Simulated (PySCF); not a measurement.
**Single-point calculation of BH2O**

BH2O, multiplicity 2, computed with BHLYP/def2-TZVPPD, UKS (PySCF 2.14.0).

A bond length was changed on purpose from its optimised value.

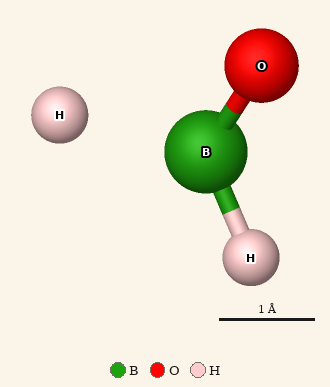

*The input geometry (ball-and-stick view, seen at a tilt). Sticks are drawn by distance; a stretched bond gets none, so the picture shows separate pieces.*

Bond lengths as drawn: B–H 1.21 Å and B–O 1.28 Å.

Input file (job.py)
```python
from pyscf import gto, dft

molecule = gto.Mole()
molecule.atom = [
    ('B', (0.524656, 0.278404, -0.098451)),
    ('O', (1.551056, -0.052096, 0.593549)),
    ('H', (-1.052600, -0.587700, 0.151600)),
    ('H', (0.609656, 1.167204, -0.916951)),
]
molecule.spin = 1
molecule.max_memory = 1860
molecule.verbose = 3
molecule.basis = 'def2-tzvppd'
molecule.build()

calc0 = dft.UKS(molecule, xc='bhandhlyp')
calc0.grids.level = 5
calc0.conv_tol = 1e-10
calc0.kernel()
if not calc0.converged:
    calc0 = calc0.newton().run(calc0.mo_coeff, calc0.mo_occ)

e_final = calc0.e_tot
print('E = %.10f Eh' % e_final)
```

Machine: 1 thread of Intel Xeon (Sapphire Rapids), 192 GiB of memory available, shared host.

Launched with:
```bash
OMP_NUM_THREADS=1 python job.py
```

The program's output
```
WARN: HOMO -0.270375001180483 >= LUMO -0.27037500118049

converged SCF energy = -101.17677799705  <S^2> = 0.82233777  2S+1 = 2.0710749
E = -101.1767779971 Eh
```

Summary

| quantity | value |
| --- | --- |
| outcome | converged |
| total energy | −101.176778 hartree |
| basis functions | 111 |
| ⟨S²⟩ | 0.822 |
| dipole moment | 1.93 D |
| wall time | 32 s |
| peak memory | 0.57 GiB |
